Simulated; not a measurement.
# SrAl3: from a guess to a relaxed structure

Aim: relax a trial structure of SrAl3 and see where it ends.

Program: an electronic-structure code. Level of theory: DFT PBE, scalar-relativistic, plane waves, PAW. These are calculated values, not measurements.

## 1. The starting structure

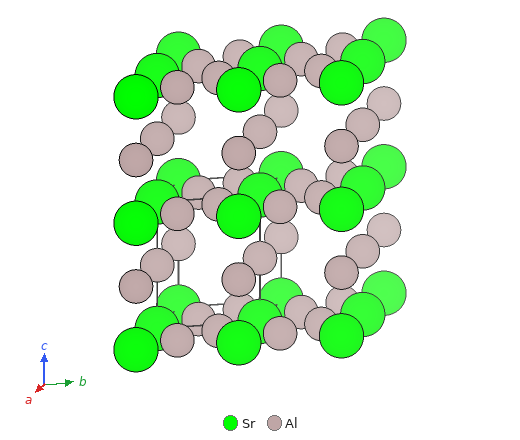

Start, viewed slightly off an axis; strontium green, aluminium light grey. 2×2×2 cells are drawn. Atoms on the faces are drawn again on the opposite ones.

As a file:

```
CELL_PARAMETERS angstrom
4.47547 0.00000 0.00000
-2.23774 3.87587 0.00000
0.00000 0.00000 5.32572
ATOMIC_POSITIONS crystal
Sr 0.00000 0.00000 0.00000
Al 0.33333 0.66667 0.00000
Al 0.66667 0.33333 0.00000
Al 0.00000 0.00000 0.50000
```

The cell is invented: random cell by space group and Wyckoff sites (P6/mmm, No. 191). Its size is a rough estimate.

## 2. A first look at the guess

input.yaml reads:

```yaml
crystal:
  lattice:
    - [4.47547159, 0.0, 0.0]
    - [-2.2377358, 3.87587209, 0.0]
    - [0.0, 0.0, 5.32571624]
  atoms:
    - { symbol: Sr, position: [0.0, 0.0, 0.0] }
    - { symbol: Al, position: [0.33333333, 0.66666667, 0.0] }
    - { symbol: Al, position: [0.66666667, 0.33333333, 0.0] }
    - { symbol: Al, position: [0.0, 0.0, 0.5] }
basis:
  ecutwfc: 420
kpoints:
  mp_grid: { grid: [6, 6, 4] }
hamiltonian:
  xc: pbe
scf:
  occupations: { method: gaussian, width: 0.1 }
  lower_state_search: "off"
output:
  forces: true
  stress: true
  eigenvalues: true
```

Command:

```
> dft run input.yaml --threads 1 --pin off --max-ram 2560MiB --backend cpu --events-out ev --progress --plain --runs-dir out
```

Standard output:

```text
Warning: RAYON_NUM_THREADS=1 ignored (pool sized by the plan → 1); use --threads N
Engine: dft, x86_64-unknown-linux-gnu
Pseudopotentials: kind: paw
Pseudopotential: Sr, paw, valence charge 10, recommended cutoff 420 eV (normal), Sr.paw
Pseudopotential: Al, paw, valence charge 3, recommended cutoff 420 eV (normal), Al.paw
Functional definition: PBE
  parameter kappa = 0.804
  parameter beta = 0.06672455060314922
  exchange = pbe_x(kappa = kappa, mu = beta*pi^2/3)
  correlation = pbe_c(beta = beta)
Crystal: 4 atoms, lattice volume = 92.382 Å³
Basis set: ecut = 420 eV, 1835 PW (Γ), exchange–correlation on 60×60×72 points (8 copies of the dense FFT grid, shifted against one another)
Bands: 14, of which v1, the nominal top of the filled ones, is band 10 counted from 1 (9 counted from 0)
Symmetry: 24 space group operations
Space group: P6/mmm (ITA 191), of the structure as read, at distance tolerance 4.5e-5 Å
k-points: 21 of 144
Non-local potential: Sr, projectors of the file, l = 0: 3, l = 1: 2, l = 2: 2
Non-local potential: Al, projectors of the file, l = 0: 2, l = 1: 2, l = 2: 1
PAW form: soft (Blöchl's): semilocal exchange-correlation on the pseudo side does not see the compensation charge
PAW one-centre angular grid: Sr, 110 points (default); XC on 64 Gauss nodes
PAW one-centre angular grid: Al, 110 points (default); XC on 64 Gauss nodes
Initial density: superposition of atomic densities (neutral atoms: chi_scale 0, normalization atom), corrected by the library's trained network
Initial wavefunctions: pseudopotential atomic-orbital guess
Functional: x = pbe(κ = 0.804, μ = 0.2195149727645171), c = pbe(β = 0.06672455060314922)
SCF iter   1: F=—  HF=-5150.445279 eV  |F-HF|=—  |Δ(HF+E_count)|=         —  Δρ=3.33e-3  dr2=1.34e-2  ethr=1.77e-3  ⟨swp⟩=7.8  Hψ=2294  notcnv=0
preconditioner: auto → Resta (q_TF=auto, 2.096 Å⁻¹)  ε∞=7.3  [insulator: Δε(μ)=0.229 eV  Ē_g=5.094 eV  σ=0.100 eV  W_gap=0.72  n_scr=20 (ndim 8)  ℏωp=12.8 eV  f_vac=0.000  D(μ)=1.03/eV (n_scr^D=2)  ε∞_Penn≈7.3]
SCF iter   2: F=—  HF=-5150.444549 eV  |F-HF|=—  |Δ(HF+E_count)|=   7.30e-4  Δρ=1.97e-3  dr2=4.37e-3  ethr=7.07e-5  ⟨swp⟩=1.3  Hψ=487  notcnv=0
SCF iter   3: F=—  HF=-5150.444442 eV  |F-HF|=—  |Δ(HF+E_count)|=   1.07e-4  Δρ=2.60e-4  dr2=7.98e-5  ethr=2.30e-5  ⟨swp⟩=2.6  Hψ=400  notcnv=0
SCF iter   4: F=—  HF=-5150.444458 eV  |F-HF|=—  |Δ(HF+E_count)|=   1.62e-5  Δρ=5.04e-5  dr2=2.24e-6  ethr=4.20e-7  ⟨swp⟩=2.8  Hψ=521  notcnv=0
SCF iter   5: F=—  HF=-5150.444460 eV  |F-HF|=—  |Δ(HF+E_count)|=   1.31e-6  Δρ=1.59e-5  dr2=2.06e-7  ethr=1.18e-8  ⟨swp⟩=2.1  Hψ=398  notcnv=0
SCF iter   6: F=-5150.444460 eV  HF=-5150.444460 eV  |F-HF|=4.48e-9  |Δ(HF+E_count)|=   2.94e-7  Δρ=2.20e-6  dr2=2.88e-9  ethr=5.26e-10  ⟨swp⟩=8.3  Hψ=1680  notcnv=0
SCF 1 converged in 6 iterations: F = -5150.444460 eV  dr2 = 2.88e-9
SCF converged after 6 iterations
Free energy (F): -5150.444460 eV
Harris-Foulkes:  -5150.444460 eV  (|F-HF|=4.48e-9)
Internal energy: -5150.439516 eV  (E = F + TS)
E sigma→0 (E₀):  -5150.441988 eV
Entropy (-TS):   -0.004944 eV (-1.236 meV/atom)
Fermi energy:    6.522191 eV
--- Per-component energies (eV) ---
  E_band       = -82.400912
  E_kinetic    = 325.887291
  E_local      = -922.476262  (includes V_loc(G=0)·N_el)
  E_nonlocal   = 237.999422
  E_hartree    = 290.442913
  E_xc         = -295.218059
  E_vxc        = -252.520650  (∫ρ·V_xc dr)
  E_paw        = -4097.882622  (= ΣΔE_a)
  E_vpaw       = -52.176281  (= ΣTr[D̂ρ^β])
  E_aug_tail   = -0.000008  (compensation charges beyond the density's cutoff)
  E_ewald      = -689.192191
  E_smearing   = -0.004944  (= −TS)
  E_closure    = 0.000000  (closes the sum)
  Σ components = -5150.444460   (vs F -5150.444460, Δ=0.00e0)
--- Forces (eV/Å), atoms counted from 1 ---
  atom   1  Sr     0.00000000     0.00000000     0.00000000
  atom   2  Al     0.00000000    -0.00000000     0.00000000
  atom   3  Al    -0.00000000     0.00000000     0.00000000
  atom   4  Al    -0.00000000     0.00000000     0.00000000
  max |Σ_I F_I| component: 6.94e-18 eV/Å
--- Stress (GPa, compression-positive) ---
       27.670354       0.000000       0.000000
        0.000000      27.670354       0.000000
        0.000000       0.000000      12.819604
  P = ⅓ Tr σ = 22.7201 GPa (227.201 kbar)
--- Band table (eV; the first three rows and the last of 21) ---
  k-point 0: bands = ["-28.0623", "-10.6585", "-10.6585", "-10.4751", "-1.3507", "2.0946", "4.2616", "4.2616", "5.1876", "8.1824", "9.1402", "9.1402", "9.3021", "9.3021"]
  k-point 1: bands = ["-28.0617", "-10.6579", "-10.6579", "-10.5018", "-1.1546", "1.8943", "4.2922", "4.2922", "5.4570", "8.0777", "8.0777", "8.2902", "9.5923", "10.9005"]
  k-point 2: bands = ["-28.0611", "-10.6573", "-10.6573", "-10.5281", "-0.9276", "1.6409", "4.3235", "4.3235", "6.0999", "7.6832", "7.6832", "7.9889", "8.4134", "11.5083"]
  k-point 20: bands = ["-28.0464", "-10.8623", "-10.8623", "-10.4895", "2.2864", "2.2864", "3.4396", "4.2459", "4.3128", "4.3128", "6.6848", "9.3533", "9.3533", "11.3928"]
```

It took 1.4 s on 1 thread of Intel Xeon at 2.80GHz (Skylake/Cascade Lake), shared host; peak memory 0.39 GiB.

From the probe: pressure 22.7 GPa, largest force 0.00 eV/Å, gap on this mesh none (metal). A cheap, loose relaxation comes first.

## 3. Rough relaxation on the coarse mesh

input.yaml: that of step 2 with these lines changed.

```diff
@@ -23 +23,6 @@
   eigenvalues: true
+relax:
+  adjacent_minimum: "off"
+  f_tol: 0.04
+  max_steps: 70
+  cell: { stress_tol: 0.4 }
```

Command:

```
> dft run input.yaml --threads 1 --pin off --max-ram 2560MiB --backend cpu --events-out ev --progress --plain --runs-dir out
```

Standard output:

```text
Warning: RAYON_NUM_THREADS=1 ignored (pool sized by the plan → 1); use --threads N
[... 9 set-up lines as earlier in the session ...]
Crystal: 4 atoms, lattice volume = 92.382 Å³
Basis set: ecut = 420 eV, 1835 PW (Γ), exchange–correlation on 60×60×72 points (8 copies of the dense FFT grid, shifted against one another)
Bands: 14, of which v1, the nominal top of the filled ones, is band 10 counted from 1 (9 counted from 0)
[... 2 set-up lines as earlier in the session ...]
k-points: 21 of 144
[... 8 set-up lines as earlier in the session ...]
SCF iter   1: F=—  HF=-5150.445287 eV  |F-HF|=—  |Δ(HF+E_count)|=         —  Δρ=3.33e-3  dr2=1.34e-2  ethr=1.77e-3  ⟨swp⟩=7.7  Hψ=2292  notcnv=0
preconditioner: auto → Resta (q_TF=auto, 2.096 Å⁻¹)  ε∞=7.3  [insulator: Δε(μ)=0.229 eV  Ē_g=5.094 eV  σ=0.100 eV  W_gap=0.72  n_scr=20 (ndim 8)  ℏωp=12.8 eV  f_vac=0.000  D(μ)=1.03/eV (n_scr^D=2)  ε∞_Penn≈7.3]
SCF iter   2: F=—  HF=-5150.444546 eV  |F-HF|=—  |Δ(HF+E_count)|=   7.41e-4  Δρ=1.97e-3  dr2=4.36e-3  ethr=7.07e-5  ⟨swp⟩=1.3  Hψ=487  notcnv=0
SCF iter   3: F=—  HF=-5150.444440 eV  |F-HF|=—  |Δ(HF+E_count)|=   1.06e-4  Δρ=2.60e-4  dr2=7.99e-5  ethr=2.30e-5  ⟨swp⟩=2.6  Hψ=400  notcnv=0
SCF iter   4: F=—  HF=-5150.444458 eV  |F-HF|=—  |Δ(HF+E_count)|=   1.83e-5  Δρ=5.04e-5  dr2=2.24e-6  ethr=4.20e-7  ⟨swp⟩=2.8  Hψ=515  notcnv=0
SCF iter   5: F=—  HF=-5150.444460 eV  |F-HF|=—  |Δ(HF+E_count)|=   1.31e-6  Δρ=1.59e-5  dr2=2.07e-7  ethr=1.18e-8  ⟨swp⟩=2.1  Hψ=404  notcnv=0
SCF iter   6: F=-5150.444460 eV  HF=-5150.444460 eV  |F-HF|=4.55e-9  |Δ(HF+E_count)|=   2.94e-7  Δρ=2.16e-6  dr2=2.82e-9  ethr=5.26e-10  ⟨swp⟩=8.2  Hψ=1685  notcnv=0
SCF 1 converged in 6 iterations: F = -5150.444460 eV  dr2 = 2.82e-9
relax step   1: F+E_penalty+E_count = -5150.44446008 eV  Δ(F+E_penalty+E_count) = +0.000e0 eV  max|allowed force component| = 2.053e-17 eV/Å  Δτ_max = 0.0000 Å  P = +22.720 GPa  Ω = 92.382 Å³  (6 SCF iters, dr2 threshold 1.00e-7 eV, accepted)
Crystal: 4 atoms, lattice volume = 104.509 Å³
Basis set: ecut = 420 eV, 2053 PW (Γ), exchange–correlation on 60×60×72 points (8 copies of the dense FFT grid, shifted against one another)
Initial density: handed on by an earlier stage of this run
Initial wavefunctions: those handed on with the density
iter 1 solved again at ethr=1.51e-3 eV; its pass at ethr=3.10e-3 eV (dr2=2.87e-1 eV) is discarded
SCF iter   1: F=—  HF=-5151.917619 eV  |F-HF|=—  |Δ(HF+E_count)|=         —  Δρ=8.39e-3  dr2=2.90e-1  ethr=1.51e-3  ⟨swp⟩=1.0  Hψ=2190  notcnv=0
preconditioner: auto → Resta (q_TF=auto, 2.053 Å⁻¹)  ε∞=7.3  [insulator: Δε(μ)=0.184 eV  Ē_g=4.786 eV  σ=0.100 eV  W_gap=0.69  n_scr=20 (ndim 8)  ℏωp=12.0 eV  f_vac=0.000  D(μ)=1.11/eV (n_scr^D=2)  ε∞_Penn≈7.3]
SCF iter   2: F=—  HF=-5151.851444 eV  |F-HF|=—  |Δ(HF+E_count)|=   6.62e-2  Δρ=4.24e-3  dr2=7.15e-2  ethr=1.51e-3  ⟨swp⟩=1.4  Hψ=310  notcnv=0
SCF iter   3: F=—  HF=-5151.830576 eV  |F-HF|=—  |Δ(HF+E_count)|=   2.09e-2  Δρ=7.65e-4  dr2=2.26e-3  ethr=3.77e-4  ⟨swp⟩=2.0  Hψ=465  notcnv=0  defer=3
SCF iter   4: F=—  HF=-5151.830748 eV  |F-HF|=—  |Δ(HF+E_count)|=   1.72e-4  Δρ=3.13e-4  dr2=1.75e-4  ethr=1.19e-5  ⟨swp⟩=2.2  Hψ=460  notcnv=0  defer=4
SCF iter   5: F=—  HF=-5151.831003 eV  |F-HF|=—  |Δ(HF+E_count)|=   2.55e-4  Δρ=5.08e-5  dr2=3.52e-6  ethr=9.22e-7  ⟨swp⟩=2.0  Hψ=376  notcnv=0  defer=4
SCF iter   6: F=-5151.831009 eV  HF=-5151.831009 eV  |F-HF|=1.18e-7  |Δ(HF+E_count)|=   5.71e-6  Δρ=1.01e-5  dr2=9.36e-8  ethr=2.11e-9  ⟨swp⟩=9.9  Hψ=1846  notcnv=0
SCF 2 converged in 6 iterations: F = -5151.831009 eV  dr2 = 9.36e-8
relax step   2: F+E_penalty+E_count = -5151.83100899 eV  Δ(F+E_penalty+E_count) = -1.387e0 eV  max|allowed force component| = 9.252e-18 eV/Å  Δτ_max = 0.0000 Å  P = +12.748 GPa  Ω = 104.509 Å³  energy of the carried Pulay correction = -1.874e-3 eV  (6 SCF iters, dr2 threshold 4.00e-7 eV, accepted)
Crystal: 4 atoms, lattice volume = 119.881 Å³
Basis set: ecut = 420 eV, 2317 PW (Γ), exchange–correlation on 60×60×72 points (8 copies of the dense FFT grid, shifted against one another)
iter 1 solved again at ethr=1.27e-3 eV; its pass at ethr=3.10e-3 eV (dr2=2.41e-1 eV) is discarded
SCF iter   1: F=—  HF=-5152.755633 eV  |F-HF|=—  |Δ(HF+E_count)|=         —  Δρ=6.83e-3  dr2=2.43e-1  ethr=1.27e-3  ⟨swp⟩=1.0  Hψ=2169  notcnv=0
preconditioner: auto → Kerker (q_TF=auto, 2.007 Å⁻¹)  [metal: Δε(μ)=0.034 eV  Ē_g=4.526 eV  σ=0.100 eV  W_gap=0.19  n_scr=20 (ndim 8)  ℏωp=11.2 eV  f_vac=0.000  D(μ)=2.72/eV (n_scr^D=20)]
SCF iter   2: F=—  HF=-5152.711979 eV  |F-HF|=—  |Δ(HF+E_count)|=   4.37e-2  Δρ=4.24e-3  dr2=1.04e-1  ethr=1.27e-3  ⟨swp⟩=1.0  Hψ=294  notcnv=0
SCF iter   3: F=—  HF=-5152.681384 eV  |F-HF|=—  |Δ(HF+E_count)|=   3.06e-2  Δρ=8.87e-4  dr2=4.47e-3  ethr=5.47e-4  ⟨swp⟩=2.5  Hψ=467  notcnv=0
SCF iter   4: F=—  HF=-5152.681572 eV  |F-HF|=—  |Δ(HF+E_count)|=   1.89e-4  Δρ=4.00e-4  dr2=3.73e-4  ethr=2.35e-5  ⟨swp⟩=2.1  Hψ=530  notcnv=0
SCF iter   5: F=—  HF=-5152.682000 eV  |F-HF|=—  |Δ(HF+E_count)|=   4.28e-4  Δρ=8.40e-5  dr2=2.17e-5  ethr=1.96e-6  ⟨swp⟩=2.1  Hψ=382  notcnv=0
SCF iter   6: F=—  HF=-5152.682029 eV  |F-HF|=—  |Δ(HF+E_count)|=   2.88e-5  Δρ=2.08e-5  dr2=5.95e-7  ethr=1.14e-7  ⟨swp⟩=2.0  Hψ=401  notcnv=0
SCF iter   7: F=-5152.682031 eV  HF=-5152.682031 eV  |F-HF|=1.94e-8  |Δ(HF+E_count)|=   1.55e-6  Δρ=5.36e-6  dr2=3.35e-8  ethr=2.11e-9  ⟨swp⟩=8.6  Hψ=1621  notcnv=0
SCF 3 converged in 7 iterations: F = -5152.682031 eV  dr2 = 3.35e-8
relax step   3: F+E_penalty+E_count = -5152.68203058 eV  Δ(F+E_penalty+E_count) = -8.510e-1 eV  max|allowed force component| = 1.850e-17 eV/Å  Δτ_max = 0.0000 Å  P = +5.758 GPa  Ω = 119.881 Å³  energy of the carried Pulay correction = -3.949e-3 eV  (7 SCF iters, dr2 threshold 4.00e-7 eV, accepted)
[... 11 lines left out ...]
relax step   4: F+E_penalty+E_count = -5153.02654839 eV  Δ(F+E_penalty+E_count) = -3.445e-1 eV  max|allowed force component| = 1.156e-17 eV/Å  Δτ_max = 0.0000 Å  P = +2.382 GPa  Ω = 134.065 Å³  energy of the carried Pulay correction = -5.620e-3 eV  (6 SCF iters, dr2 threshold 4.00e-7 eV, accepted)
[... 12 lines left out ...]
relax step   5: F+E_penalty+E_count = -5153.10496448 eV  Δ(F+E_penalty+E_count) = -7.842e-2 eV  max|allowed force component| = 1.026e-17 eV/Å  Δτ_max = 0.0000 Å  P = -0.561 GPa  Ω = 151.620 Å³  energy of the carried Pulay correction = -7.424e-3 eV  (6 SCF iters, dr2 threshold 4.00e-7 eV, accepted)
[... 10 lines left out ...]
relax step   6: F+E_penalty+E_count = -5153.11899438 eV  Δ(F+E_penalty+E_count) = -1.403e-2 eV  max|allowed force component| = 9.252e-18 eV/Å  Δτ_max = 0.0000 Å  P = -0.078 GPa  Ω = 148.383 Å³  energy of the carried Pulay correction = -7.113e-3 eV  (5 SCF iters, dr2 threshold 4.00e-7 eV, accepted)
[... 11 lines left out ...]
relax step   7: F+E_penalty+E_count = -5153.17718803 eV  Δ(F+E_penalty+E_count) = -5.819e-2 eV  max|allowed force component| = 9.252e-18 eV/Å  Δτ_max = 0.0000 Å  P = +0.234 GPa  Ω = 148.383 Å³  stress off target by 5.83e-1 GPa  SCF on the basis re-selected at this cell (its energy is not comparable with the rows above)  (6 SCF iters)
[... 11 lines left out ...]
relax step   8: F+E_penalty+E_count = -5153.18067129 eV  Δ(F+E_penalty+E_count) = -3.483e-3 eV  max|allowed force component| = 4.048e-18 eV/Å  Δτ_max = 0.0000 Å  P = +0.033 GPa  Ω = 150.640 Å³  energy of the carried Pulay correction = -2.126e-4 eV  (5 SCF iters, dr2 threshold 4.00e-7 eV, accepted)
iter 1 solved again at ethr=2.14e-7 eV; its pass at ethr=3.10e-3 eV (dr2=4.06e-5 eV) is discarded
SCF iter   1: F=—  HF=-5153.180985 eV  |F-HF|=—  |Δ(HF+E_count)|=         —  Δρ=7.55e-6  dr2=4.17e-8  ethr=2.14e-7  ⟨swp⟩=3.8  Hψ=3250  notcnv=0
preconditioner: auto → Resta (q_TF=auto, 1.932 Å⁻¹)  ε∞=6.7  [insulator: Δε(μ)=0.132 eV  Ē_g=4.210 eV  σ=0.100 eV  W_gap=0.55  n_scr=20 (ndim 8)  ℏωp=10.0 eV  f_vac=0.000  D(μ)=3.17/eV (n_scr^D=20)  ε∞_Penn≈6.7]
SCF iter   2: F=—  HF=-5153.180902 eV  |F-HF|=—  |Δ(HF+E_count)|=   8.31e-5  Δρ=4.04e-6  dr2=1.76e-8  ethr=2.19e-10  ⟨swp⟩=3.4  Hψ=664  notcnv=0
SCF iter   3: F=—  HF=-5153.180902 eV  |F-HF|=—  |Δ(HF+E_count)|=   2.26e-7  Δρ=9.37e-7  dr2=3.78e-9  ethr=9.26e-11  ⟨swp⟩=2.0  Hψ=418  notcnv=0
SCF iter   4: F=-5153.180902 eV  HF=-5153.180902 eV  |F-HF|=2.06e-9  |Δ(HF+E_count)|=   3.65e-9  Δρ=5.16e-7  dr2=4.37e-10  ethr=1.35e-11  ⟨swp⟩=6.3  Hψ=1334  notcnv=0
SCF 9 converged in 4 iterations: F = -5153.180902 eV  dr2 = 4.37e-10
relax step   9: F+E_penalty+E_count = -5153.18090186 eV  Δ(F+E_penalty+E_count) = -2.306e-4 eV  max|allowed force component| = 4.626e-18 eV/Å  Δτ_max = 0.0000 Å  P = +0.033 GPa  Ω = 150.640 Å³  stress off target by 6.16e-2 GPa  SCF on the basis re-selected at this cell (its energy is not comparable with the rows above)  (4 SCF iters)
basis re-selected at this cell: Δ(F+E_penalty+E_count) = -2.306e-4 eV, ΔP = -0.000 GPa vs the last step (what re-selecting the basis moved, of the pressure what is left beyond the Pulay correction that the steps carried, after the strain that the cell walked since its last selection, with what the two solves' SCF thresholds leave and, on support functions, any second-order correction that the steps lacked; it is no measure of the basis error at this ecutwfc). This SCF's stress stands 6.16e-2 GPa from its target on what of the cell is left free (relax.cell.stress_tol is 4.00e-1 GPa) and its largest allowed force component is 4.63e-18 eV/Å (relax.f_tol is 4.00e-2 eV/Å): within both
SCF converged after 4 iterations
Free energy (F): -5153.180902 eV
Harris-Foulkes:  -5153.180902 eV  (|F-HF|=2.06e-9)
Internal energy: -5153.165035 eV  (E = F + TS)
E sigma→0 (E₀):  -5153.172969 eV
Entropy (-TS):   -0.015867 eV (-3.967 meV/atom)
Fermi energy:    3.060191 eV
--- Per-component energies (eV) ---
  E_band       = -148.726269
  E_kinetic    = 302.235472
  E_local      = -1054.742187  (includes V_loc(G=0)·N_el)
  E_nonlocal   = 235.557092
  E_hartree    = 329.065117
  E_xc         = -284.969376
  E_vxc        = -238.774137  (∫ρ·V_xc dr)
  E_paw        = -4096.183182  (= ΣΔE_a)
  E_vpaw       = -51.133092  (= ΣTr[D̂ρ^β])
  E_aug_tail   = -0.000007  (compensation charges beyond the density's cutoff)
  E_ewald      = -584.127964
  E_smearing   = -0.015867  (= −TS)
  E_closure    = -0.000000  (closes the sum)
  Σ components = -5153.180902   (vs F -5153.180902, Δ=0.00e0)
--- Forces (eV/Å), atoms counted from 1 ---
  atom   1  Sr     0.00000000     0.00000000     0.00000000
  atom   2  Al     0.00000000    -0.00000000     0.00000000
  atom   3  Al     0.00000000     0.00000000     0.00000000
  atom   4  Al     0.00000000    -0.00000000     0.00000000
  max |Σ_I F_I| component: 1.16e-18 eV/Å
--- Stress (GPa, compression-positive) ---
        0.019219      -0.000000       0.000000
       -0.000000       0.019219       0.000000
        0.000000       0.000000       0.061576
  P = ⅓ Tr σ = 0.0333 GPa (0.333 kbar)
--- Band table (eV; the first three rows and the last of 21) ---
  k-point 0: bands = ["-32.1132", "-14.3230", "-14.3230", "-14.2175", "-3.7465", "-1.2419", "1.5176", "1.5176", "1.7846", "2.2670", "4.4711", "4.4711", "5.8646", "5.8783"]
  k-point 1: bands = ["-32.1132", "-14.3229", "-14.3229", "-14.2204", "-3.6612", "-1.3682", "1.5311", "1.5311", "2.0463", "2.2875", "4.3089", "4.3089", "4.5436", "5.8377"]
  k-point 2: bands = ["-32.1132", "-14.3228", "-14.3228", "-14.2233", "-3.5666", "-1.5052", "1.5447", "1.5447", "2.3085", "2.6766", "3.3095", "4.1753", "4.1753", "5.8194"]
  k-point 20: bands = ["-32.1121", "-14.3565", "-14.3565", "-14.2191", "-1.5113", "-1.5113", "-0.8999", "0.6291", "1.9892", "1.9892", "3.1164", "4.8648", "4.8648", "6.1064"]
--- Relaxed structure (7 steps of the walk, 7 accepted, 2 SCFs on fresh bases) ---
  F+E_penalty+E_count = -5153.18090186 eV   max|allowed force component| = 4.626e-18 eV/Å   (the final SCF, on the basis selected at the relaxed cell)
  cell:  # Å, volume = 150.6398 Å³
    - [5.2546282362080925, 3.3893198015220814e-9, 0.0]
    - [-2.6273141210392836, 4.550641538304566, 0.0]
    - [0.0, 0.0, 6.299776856793338]
  atoms:
    - { symbol: Sr, position: [-3.203453220315623e-35, -3.1056396556932255e-36, 0.0] }
    - { symbol: Al, position: [0.33333333333333326, 0.6666666666666665, 0.0] }
    - { symbol: Al, position: [0.6666666666666666, 0.33333333333333326, 0.0] }
    - { symbol: Al, position: [-2.1979699835786943e-35, -4.0373315817812873e-35, 0.49999999999999994] }
```

Run time: 15 s. Hardware: 1 thread of Intel Xeon at 2.80GHz (Skylake/Cascade Lake), shared host; peak memory 0.42 GiB.

The steps of the relaxation:

```
step  E - E(step 1) (eV/cell)  largest force component (eV/Å)  pressure (GPa)  volume (Å³)
   1                   0.0000                          0.0000           22.72        92.38
   2                  -1.3865                          0.0000           12.75       104.51
   3                  -2.2376                          0.0000            5.76       119.88
   4                  -2.5821                          0.0000            2.38       134.07
   5                  -2.6605                          0.0000           -0.56       151.62
   6                  -2.6745                          0.0000           -0.08       148.38
   7                  -2.7327                          0.0000            0.23       148.38
   8                  -2.7362                          0.0000            0.03       150.64
   9                  -2.7364                          0.0000            0.03       150.64
```

Step 1 is the start. Steps 7, 9 each repeat the geometry before them on a plane-wave basis chosen anew, so the energy can jump there without any move.

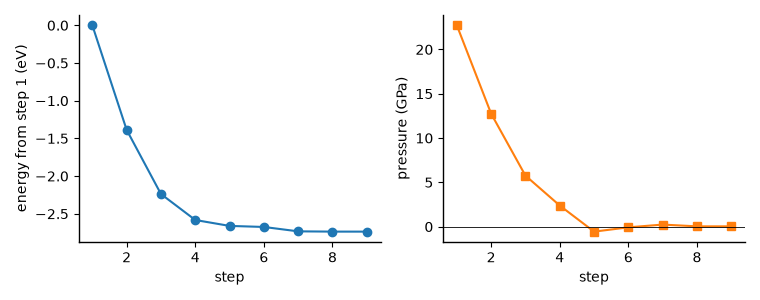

Energy and pressure along the relaxation.

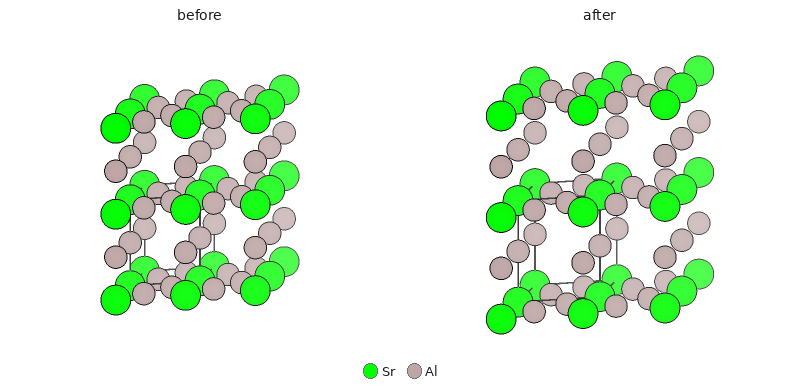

The structure before (left) and after (right) the relaxation, drawn at the same scale.

|  | before | after | change |
| --- | --- | --- | --- |
| a (Å) | 4.475 | 5.255 | +17.4 % |
| b (Å) | 4.475 | 5.255 | +17.4 % |
| c (Å) | 5.326 | 6.300 | +18.3 % |
| volume (Å³/atom) | 23.10 | 37.66 | +63.1 % |
| shortest distance (Å) | 2.584 | 3.034 | +17.4 % |
| space group (0.01 Å) | P6/mmm | P6/mmm | same |

Forces and stress were held to the start's 24 operations: a distortion of lower symmetry was not tested.

(Continued in part 2 of 2.)
